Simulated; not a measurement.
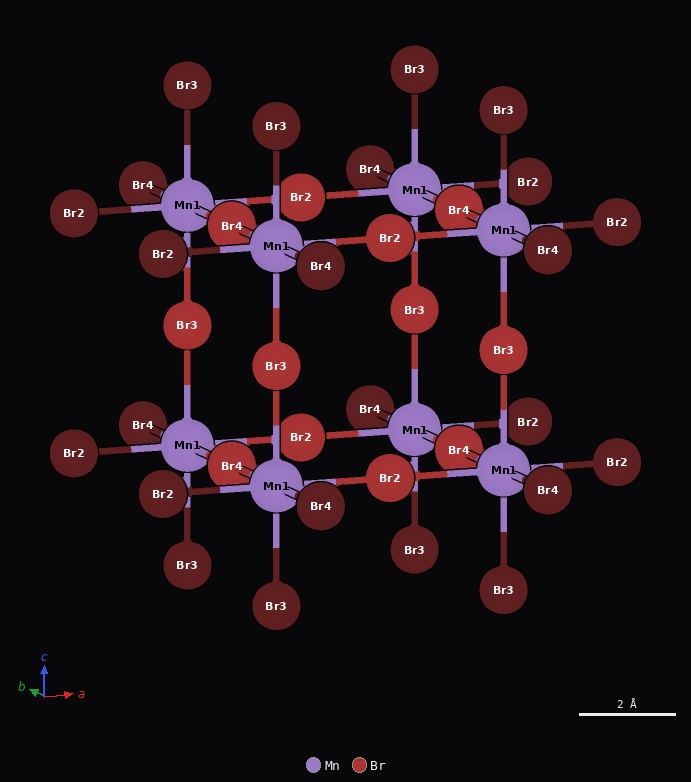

**Figure 1.** The input geometry (ball-and-stick view of the cell of the calculation, seen slightly off an axis; neighbours outside the cell are drawn fainter; atoms are numbered from 1 in the order of the input). An atom can appear more than once, as a periodic image.

## MnBr3: single-point calculation

System: MnBr3 (4 atoms in the cell).
Method: DFT, PBE, plane waves, PAW, spin-polarised.

The structure was built on a prototype by a generator; it need not be a known phase. Figures and captions count atoms from 1; the log counts them from 0 in places.

## The input
```yaml
crystal:
  lattice:
    - [5.0903852237, 0.0, 0.0]
    - [0.0, 5.0903852237, 0.0]
    - [0.0, 0.0, 5.0903852237]
  atoms:
    - { symbol: Mn, position: [0.0, 0.0, 0.0], spin: 0.5 }
    - { symbol: Br, position: [0.5, 0.0, 0.0], spin: 1.0 }
    - { symbol: Br, position: [0.0, 0.0, 0.5], spin: 1.0 }
    - { symbol: Br, position: [0.0, 0.5, 0.0], spin: -1.0 }
basis:
  ecutwfc: 420
  ecutrho_ratio: 4
kpoints:
  mp_grid: { grid: [8, 8, 8] }
hamiltonian:
  xc: pbe
scf:
  occupations: { method: gaussian, width: 0.05 }
  mixing: { preconditioner: resta }
output:
  forces: true
  stress: true
  write_density: true
  write_potential: true
  elf: true
  volumetric_format: npy
magnetization:
  spin_polarized: true
```

Launched with:
```bash
dft run input.yaml --threads 2 --pin off --max-ram 2662MiB --backend cpu --events-out ev --progress --plain --runs-dir out
```

## Output
```
Engine: dft, aarch64-unknown-linux-gnu
Pseudopotentials: kind: paw
Pseudopotential: Mn, paw, valence charge 15, recommended cutoff 420 eV (normal), Mn.paw
Pseudopotential: Br, paw, valence charge 7, recommended cutoff 420 eV (normal), Br.paw
Functional definition: PBE
  parameter kappa = 0.804
  parameter beta = 0.06672455060314922
  exchange = pbe_x(kappa = kappa, mu = beta*pi^2/3)
  correlation = pbe_c(beta = beta)
Crystal: 4 atoms, lattice volume = 131.902 Å³
Basis set: ecut = 420 eV, 2553 PW (Γ), exchange–correlation on 72×72×72 points (8 copies of the dense FFT grid, shifted against one another)
Bands: 24, of which v1, the nominal top of the filled ones, is band 18 counted from 1 (17 counted from 0)
Symmetry: 16 space group operations
Space group: P4/mmm (ITA 123), of the structure as read, at distance tolerance 5.1e-5 Å
Magnetic group: BNS 123.339 (UNI 999), of the structure as read, at distance tolerance 5.1e-5 Å
k-points: 75 of 512
Non-local potential: Mn, projectors of the file, l = 0: 3, l = 1: 2, l = 2: 3, l = 3: 1
Non-local potential: Br, projectors of the file, l = 0: 2, l = 1: 2, l = 2: 2
PAW form: soft (Blöchl's): semilocal exchange-correlation on the pseudo side does not see the compensation charge
PAW one-centre angular grid: Mn, 590 points (default); XC on 64 Gauss nodes
PAW one-centre angular grid: Br, 110 points (default); XC on 64 Gauss nodes
Initial density: superposition of atomic densities (chi_scale 0.1, normalization cell, long waves kept (reshape's long-wave potential 0.01 eV rms))
Starting moments: Σ|m| = 3.5 μB on 4 of 4 sites
Initial wavefunctions: pseudopotential atomic-orbital guess
Functional: x = pbe(κ = 0.804, μ = 0.2195149727645171), c = pbe(β = 0.06672455060314922)
SCF iter   1: F=—  HF=-12251.317354 eV  |F-HF|=—  |Δ(HF+E_count)|=         —  Δρ=1.38e-1 (↑1.38e-1 ↓8.85e-2)  dr2=4.67e0  dr2_m=1.53e1  M=4.666 μB ∫|m|=4.680 μB  β_m=0.30  ethr=3.10e-3  ⟨swp⟩=6.9  Hψ=18248  notcnv=0
Mixer restart at iter 1: flushing history
preconditioner: resta → none: no Penn estimate of ε∞ (the spectrum reads as a metal's), so the residual is mixed unfiltered; type scf.mixing.eps_inf to filter at a value of your own  [metal: Δε(μ)=0.017 eV  Ē_g=8.544 eV  σ=0.050 eV  W_gap=0.19  ℏωp=17.1 eV]
SCF iter   2: F=—  HF=-12250.661899 eV  |F-HF|=—  |Δ(HF+E_count)|=   6.55e-1  Δρ=8.36e-2 (↑6.23e-2 ↓8.36e-2)  dr2=5.98e-1  dr2_m=6.37e0  M=4.098 μB ∫|m|=4.194 μB  β_m=0.44  ethr=3.10e-3  ⟨swp⟩=3.1  Hψ=8788  notcnv=0  defer=212
SCF iter   3: F=—  HF=-12251.076083 eV  |F-HF|=—  |Δ(HF+E_count)|=   4.14e-1  Δρ=7.54e-2 (↑7.54e-2 ↓2.03e-2)  dr2=4.73e0  dr2_m=2.65e0  M=4.711 μB ∫|m|=4.738 μB  β_m=0.43  ethr=1.66e-3  ⟨swp⟩=3.6  Hψ=9842  notcnv=0  defer=235
SCF iter   4: F=—  HF=-12250.344492 eV  |F-HF|=—  |Δ(HF+E_count)|=   7.32e-1  Δρ=2.26e-3 (↑1.99e-3 ↓2.26e-3)  dr2=9.46e-3  dr2_m=4.31e-3  M=4.147 μB ∫|m|=4.394 μB  β_m=0.56  ethr=1.66e-3  ⟨swp⟩=3.2  Hψ=8443  notcnv=0  defer=229
SCF iter   5: F=—  HF=-12250.342708 eV  |F-HF|=—  |Δ(HF+E_count)|=   1.78e-3  Δρ=9.01e-4 (↑9.01e-4 ↓8.32e-4)  dr2=1.31e-3  dr2_m=6.97e-4  M=4.138 μB ∫|m|=4.402 μB  β_m=0.64  ethr=2.63e-5  ⟨swp⟩=2.0  Hψ=7393  notcnv=0  defer=229
SCF iter   6: F=—  HF=-12250.343102 eV  |F-HF|=—  |Δ(HF+E_count)|=   3.93e-4  Δρ=3.68e-4 (↑2.67e-4 ↓3.68e-4)  dr2=1.55e-4  dr2_m=1.06e-4  M=4.136 μB ∫|m|=4.407 μB  β_m=0.66  ethr=3.64e-6  ⟨swp⟩=2.0  Hψ=5323  notcnv=0  defer=229
SCF iter   7: F=—  HF=-12250.343133 eV  |F-HF|=—  |Δ(HF+E_count)|=   3.15e-5  Δρ=1.01e-4 (↑8.64e-5 ↓1.01e-4)  dr2=2.38e-5  dr2_m=8.32e-6  M=4.134 μB ∫|m|=4.409 μB  β_m=0.61  ethr=4.31e-7  ⟨swp⟩=2.0  Hψ=5594  notcnv=0  defer=229
SCF iter   8: F=—  HF=-12250.343190 eV  |F-HF|=—  |Δ(HF+E_count)|=   5.67e-5  Δρ=2.09e-5 (↑2.09e-5 ↓1.92e-5)  dr2=2.97e-7  dr2_m=3.84e-7  M=4.133 μB ∫|m|=4.409 μB  β_m=0.72  ethr=6.60e-8  ⟨swp⟩=2.1  Hψ=5480  notcnv=0  defer=229
SCF iter   9: F=—  HF=-12250.343190 eV  |F-HF|=—  |Δ(HF+E_count)|=   4.32e-7  Δρ=5.66e-6 (↑4.07e-6 ↓5.66e-6)  dr2=2.18e-8  dr2_m=2.38e-8  M=4.133 μB ∫|m|=4.409 μB  β_m=0.78  ethr=8.25e-10  ⟨swp⟩=2.4  Hψ=6364  notcnv=0  defer=229
SCF iter  10: F=-12250.343190 eV  HF=-12250.343190 eV  |F-HF|=2.67e-10  |Δ(HF+E_count)|=   2.79e-8  Δρ=7.25e-7 (↑7.25e-7 ↓6.84e-7)  dr2=1.06e-9  dr2_m=4.58e-10  M=4.133 μB ∫|m|=4.409 μB  ethr=6.05e-11  ⟨swp⟩=10.9  Hψ=27158  notcnv=0
SCF 1 converged in 10 iterations: F = -12250.343190 eV  dr2 = 1.06e-9
  greatest PAW one-centre occupation: 1.002 electrons in one spin orbital (limit 2), on the Mn atom at site 0 (counted from 0), in its partial waves of l = 1
```

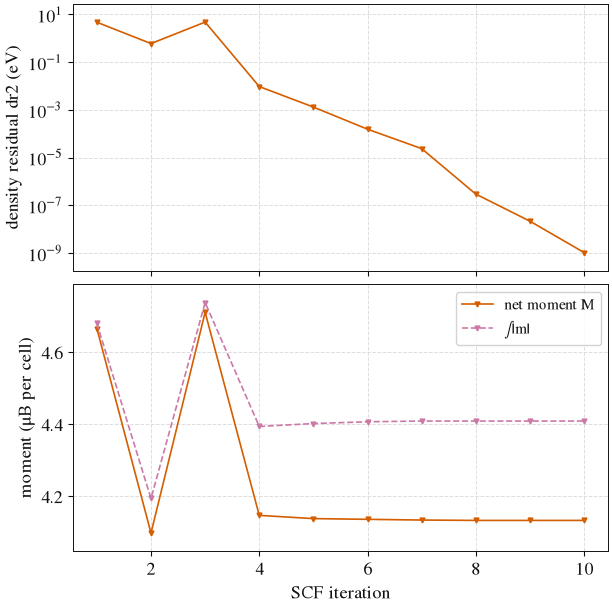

**Figure 2.** Convergence of the self-consistent field: density residual dr2 and magnetic moment against the SCF iteration. The residual comes down, with one marked jump up, by a factor of about 8, at step 3. The net moment goes from 4.7 to 4.1 μB per cell.

```
WARN: The input density's exchange-correlation potential varies sharply where the density is thin. Do not read a vacuum level from v_tot or v_xc, or from such a field of the output density. On a cell that repeats whose density bears no net charge and no dipole along the vacuum's axis use v_es (v_loc + v_h of the components); under efield.dipole_correction with no amplitude use v_es + v_field, which holds any external_charges[].barrier, or the levels of the report's work_function block, which leave it out; under a non-zero efield.amplitude the vacuum is tilted and has no level; on a cell that repeats and bears such a dipole with no correction it is tilted too, and efield.dipole_correction with no amplitude gives each side of its ramp a level where efield: is served; in a cell that repeats whose density bears a net charge (total_charge, or a fill off its count) it is curved and has none; of a slab under crystal.periodic whose density bears no net charge use v_es, which has a level on each side, short of where the two are joined; of another it falls or rises all the way out and has none; of a slab beside external_charges read slab_vacuum_level instead, which it has where they leave it neutral. The grid or the basis barely resolves most such structure, and the values can differ between equally converged runs; as a rule a tighter scf.convergence.dr2_threshold does not remove it. Where the density itself ripples (under the LDA too) a higher basis.ecutwfc lessens it. The files hold the spikes' plane waves up to the density's cutoff. Files: v_tot and the like, and their columns of v_z.tsv (output.write_potential); v_xc and the like, and their columns of v_comp_z.tsv (output.write_potential_components); where files of the output density stand in their place, no point of their own thin density is over the threshold below, and this is of outcome.potential() and, of a run that writes arrays (npy), the arrays of these names. Measured: with its Gaussian average of σ = 0.25 Å subtracted twice, the exchange-correlation potential is over 0.1 eV at 123 of the grid points where the equally averaged density (valence and model cores) is under 1e-3 e/Å³, and 1.59 eV at the most among them, at an averaged density of 6.9e-4 e/Å³. See output.write_potential in the manual, Limitations
SCF converged after 10 iterations
Magnetization: 4.1334 μB (20.0667 up, 15.9333 down)
Absolute magnetization: 4.4016 μB (∫|ρ↑−ρ↓|, with the PAW one-centre terms)
Spin contamination: 0.1574 ħ² per cell (⟨S²⟩ above its minimum at these occupations)
Per-site moments (μB) at R_I (Å): [(3.7758647401694114, 1.0498919523881252), (0.020051821093327538, 1.0498919523881252), (0.020051821093328315, 1.0498919523881252), (0.020049581458859145, 1.0498919523881252)]
Free energy (F): -12250.343190 eV
Harris-Foulkes:  -12250.343190 eV  (|F-HF|=2.67e-10)
Internal energy: -12250.340867 eV  (E = F + TS)
E sigma→0 (E₀):  -12250.342029 eV
Entropy (-TS):   -0.002324 eV (-0.581 meV/atom)
Fermi energy:    1.912857 eV
--- Per-component energies (eV) ---
  E_band       = -510.698758
  E_kinetic    = 697.155354
  E_local      = -4401.293100  (includes V_loc(G=0)·N_el)
  E_nonlocal   = 459.372034
  E_hartree    = 1761.993760
  E_xc         = -902.626878
  E_vxc        = -450.147945  (∫ρ·V_xc dr)
  E_paw        = -8044.368630  (= ΣΔE_a)
  E_vpaw       = -339.770694  (= ΣTr[D̂ρ^β])
  E_aug_tail   = -0.000009  (compensation charges beyond the density's cutoff)
  E_ewald      = -1820.573397
  E_smearing   = -0.002324  (= −TS)
  E_closure    = -0.000000  (closes the sum)
  Σ components = -12250.343190   (vs F -12250.343190, Δ=0.00e0)
--- Forces (eV/Å), atoms counted from 1 ---
  atom   1  Mn    -0.00000000     0.00000000     0.00000000
  atom   2  Br     0.00000000     0.00000000     0.00000000
  atom   3  Br     0.00000000     0.00000000     0.00000000
  atom   4  Br    -0.00000000     0.00000000     0.00000000
  max |Σ_I F_I| component: 9.86e-31 eV/Å
--- Stress (GPa, compression-positive) ---
       -0.003227       0.000000       0.000000
        0.000000      -0.003222       0.000000
        0.000000       0.000000      -0.003227
  P = ⅓ Tr σ = -0.0032 GPa (-0.032 kbar)
--- Band table (eV; the first three rows and the last of 150) ---
  k-point 0 ↑: bands = ["-79.6353", "-48.3609", "-48.3609", "-48.3609", "-12.6276", "-11.6968", "-11.6968", "-1.8152", "-1.8152", "-1.8152", "-0.7653", "-0.7653", "-0.7653", "-0.2537", "-0.2537", "0.9669", "0.9669", "0.9669", "1.2665", "1.2665", "1.2665", "4.4618", "7.4769", "10.2706"]
  k-point 1 ↑: bands = ["-79.6353", "-48.3609", "-48.3609", "-48.3609", "-12.5961", "-11.7200", "-11.6957", "-2.0155", "-1.7875", "-1.7875", "-0.8131", "-0.8131", "-0.7649", "-0.2536", "-0.1447", "0.9357", "0.9865", "0.9865", "1.1892", "1.2592", "1.2592", "4.8067", "7.6620", "10.2902"]
  k-point 2 ↑: bands = ["-79.6353", "-48.3609", "-48.3609", "-48.3609", "-12.5107", "-11.7856", "-11.6932", "-2.3948", "-1.7086", "-1.7086", "-0.9380", "-0.9380", "-0.7639", "-0.2533", "-0.0104", "0.8624", "1.0358", "1.0358", "1.0681", "1.2374", "1.2374", "5.7167", "8.1586", "10.2792"]
  k-point 74 ↓: bands = ["-75.4104", "-44.2194", "-44.2194", "-44.2194", "-11.8733", "-11.8733", "-11.8733", "-3.7089", "-1.1310", "-1.1310", "-0.9526", "-0.9526", "-0.9526", "1.9885", "1.9885", "1.9885", "3.8407", "3.8407", "3.8407", "5.5142", "5.5143", "8.2414", "8.5898", "8.5898"]
```

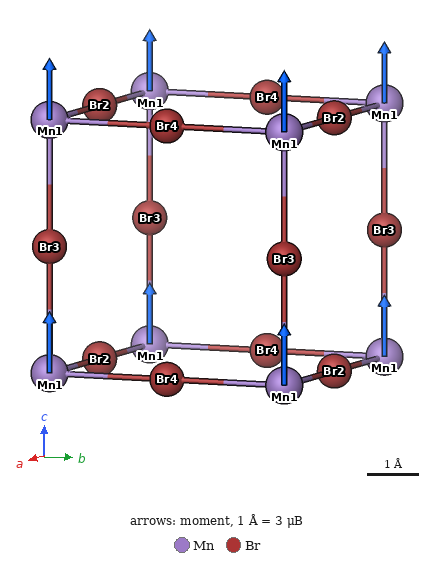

**Figure 3.** Magnetic moments of the sites as blue arrows (ball-and-stick view of the cell of the calculation, seen slightly off an axis; atoms are numbered from 1 in the order of the input); small moments hardly show. The run is collinear, so the axis drawn is arbitrary. Site moments: Mn1 (3.78 μB). They are counted near the atoms and needn't add up to the moment of the cell.

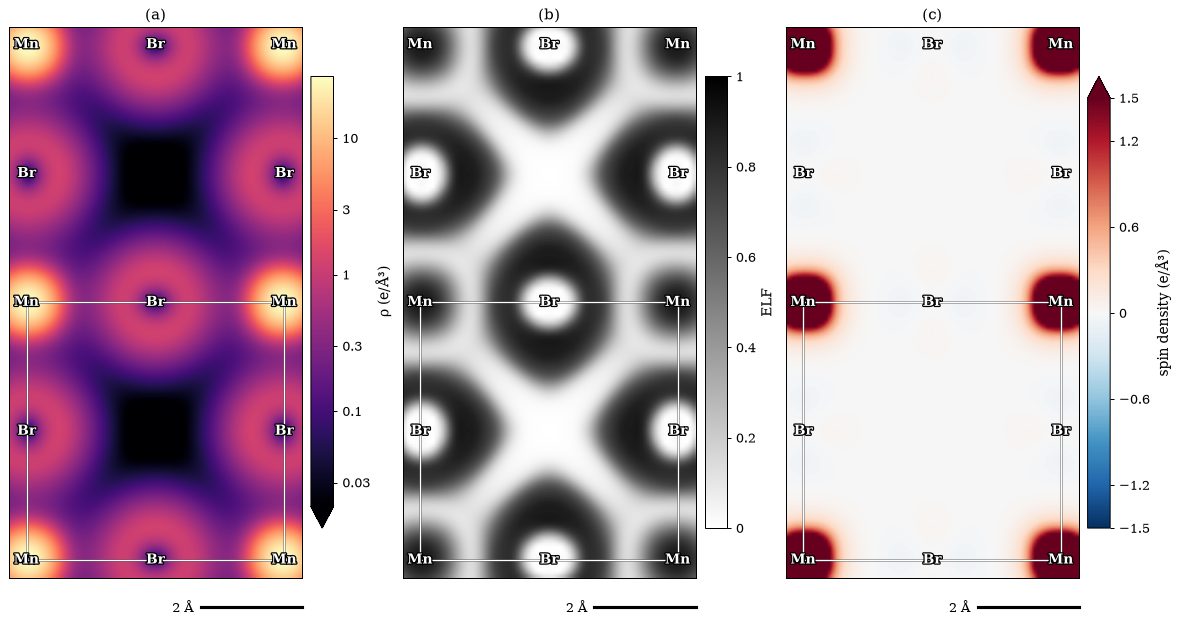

**Figure 4.** (a) valence electron density; (b) electron localisation function; (c) spin density (up minus down) on the (010) plane of the conventional cell. Mn–Br (2.55 Å): ρ is about 0.38 e/Å³ halfway; the ELF is about 0.45 at the midpoint (no shared pair; the contact is polar). Away from the nuclei the density in this plane falls to 0.008 e/Å³ at its lowest. The strong features right at Mn lie inside the PAW spheres (semicore, d or f shells) and say nothing about bonding. The cell of the calculation (4 atoms) carries 4.1 μB net. The fields are those of the smooth PAW valence density.

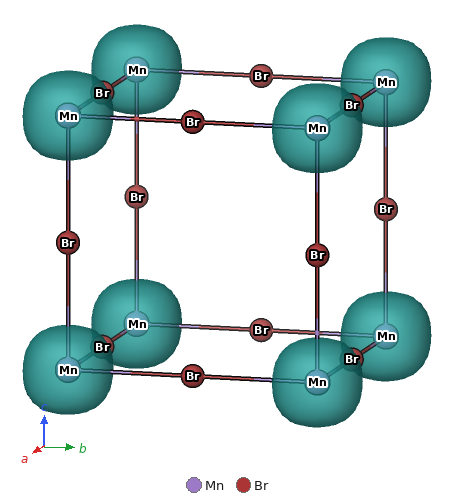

**Figure 5.** Isosurfaces of the spin density (up minus down) at +0.2 (teal) and −0.2 e/Å³ (pink), seen slightly off an axis. Sticks mark near contacts. The outline is the cell set on symmetry axes. The cell of the calculation (4 atoms) carries 4.1 μB net. Only one sign reaches the isovalue.

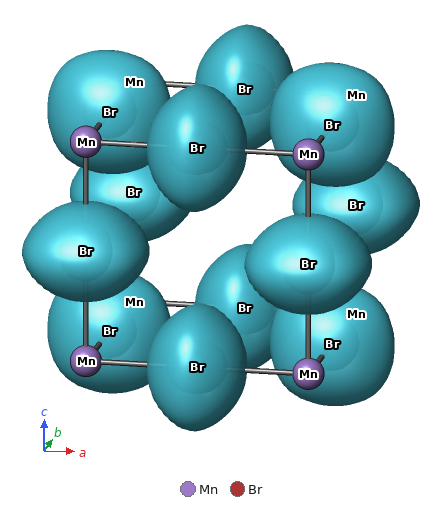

**Figure 6.** Isosurface of the ELF at 0.7 (cyan), seen slightly off an axis. Core shells and regions of very low density are left out. Sticks mark near contacts. The outline is the cell set on symmetry axes. Values along the shortest contacts: Mn–Br (2.55 Å): the ELF is about 0.45 at the midpoint (no shared pair; the contact is polar).

## Key numbers

```json
{"quantity": "outcome", "value": "converged"}
{"quantity": "space group (tolerance 0.01 Å)", "value": "Pm-3m (221)"}
{"quantity": "electrons treated", "value": "36"}
{"quantity": "free energy", "value": "−12250.3432 eV"}
{"quantity": "Fermi energy", "value": "1.913 eV"}
{"quantity": "net moment of the cell", "value": "4.13 μB"}
{"quantity": "integrated absolute moment", "value": "4.40 μB"}
{"quantity": "pressure", "value": "0.00 GPa"}
{"quantity": "largest force (length of the vector)", "value": "under 0.001 eV/Å"}
{"quantity": "hardware", "value": "2 threads of Arm Neoverse V2, 24 GiB of memory available, shared host"}
{"quantity": "wall time", "value": "20 s (CPU time 39 s)"}
{"quantity": "peak memory", "value": "0.61 GiB"}
```

## Remarks

Settings chosen away from the usual ones: magnetization = {"spin_polarized": true}, scf.mixing.preconditioner = "resta". Warnings of the run: the exchange-correlation potential is rough where the density is thin.
